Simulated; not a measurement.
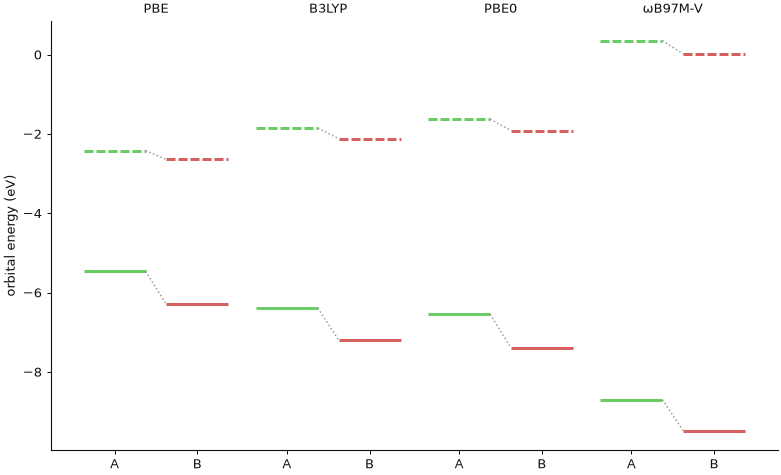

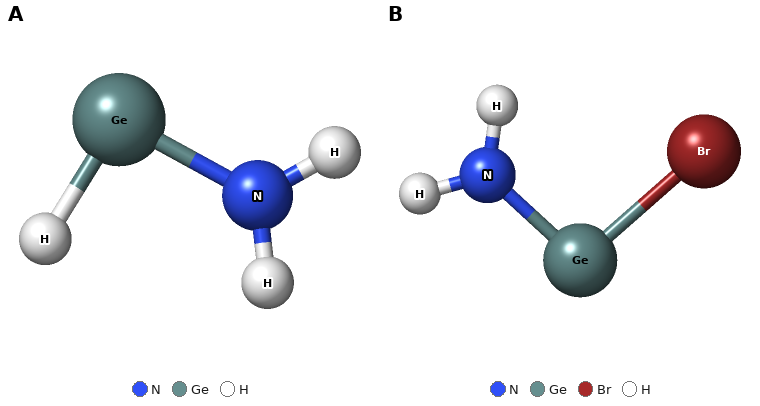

One change: A, GeNH₃ (SMILES [NH2][GeH]), becomes B, GeNH₂Br (SMILES [NH2][Ge][Br]). H on Ge is replaced by Br. HOMO (solid) and LUMO (dashed) computed in def2-TZVPP at PBE0-D4/def2-TZVP geometries, both minima by their frequencies, gas phase. Empty levels above zero depend strongly on the basis.

What does the change do to HOMO and LUMO?

Answer. PBE: the HOMO falls by 0.83 eV, the LUMO falls by 0.22 eV, and the separation goes from 3.04 to 3.65 eV. B3LYP: the HOMO falls by 0.81 eV, the LUMO falls by 0.27 eV, and the separation goes from 4.54 to 5.08 eV. PBE0: the HOMO falls by 0.84 eV, the LUMO falls by 0.29 eV, and the separation goes from 4.92 to 5.47 eV. ωB97M-V: the HOMO falls by 0.78 eV, the LUMO falls by 0.33 eV, and the separation goes from 9.05 to 9.50 eV.

Do the functionals agree on the effect?

Answer. They agree on the direction for both levels; the HOMO shift lies between −0.84 and −0.78 eV and the LUMO shift between −0.33 and −0.22 eV, while the separations themselves differ by up to 6.0 eV between functionals.
